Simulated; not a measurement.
| atom | x (Å) | y (Å) | z (Å) |
| --- | --- | --- | --- |
| C | -2.0604 | -1.5954 | -1.3063 |
| C | -1.0392 | -2.3251 | -0.7877 |
| C | -1.0522 | -0.9966 | -0.3494 |
| C | -0.5916 | 0.0230 | 0.3393 |
| O | -0.1723 | 0.9266 | 0.9580 |
| H | -0.4659 | -3.2439 | -0.6683 |

Geometry: r2SCAN-D4/def2-SVP.

Computed with isolated molecule in a Gaussian basis; Kohn-Sham density functional theory, functional PBE0.

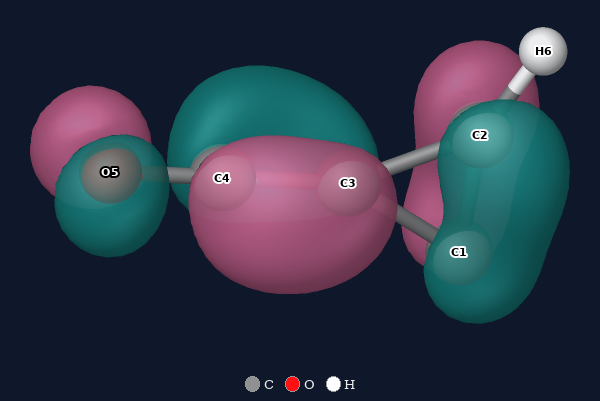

C4HO (SMILES O=C=C1[C]=C1) (doublet). One frontier orbital at ±0.15 Å⁻³ᐟ² (teal and pink are the two phases), seen at a tilt.

**Which orbital is it: HOMO (α) or LUMO (α)?**

The HOMO (α), at −6.68 eV. Its weight (Hirshfeld) is mainly on C4 (about 25 %), C3 (about 20 %), O5 (about 20 %), C2 (about 20 %) and C1 (about 15 %); it changes sign across the molecular plane (π type); π-bonding across C1–C2 and C3–C4; π-antibonding (a node) across C1–C3, C2–C3 and C4–O5.

Cost: the run behind this (6 atoms in its input) took 14 s of wall time on one thread of Arm Neoverse V1. Launch command: `dft run input.yaml --threads 1 --pin off --max-ram 2610MiB --events-out events.jsonl --progress --plain --runs-dir runs`. The host was shared, and the program was a development build.
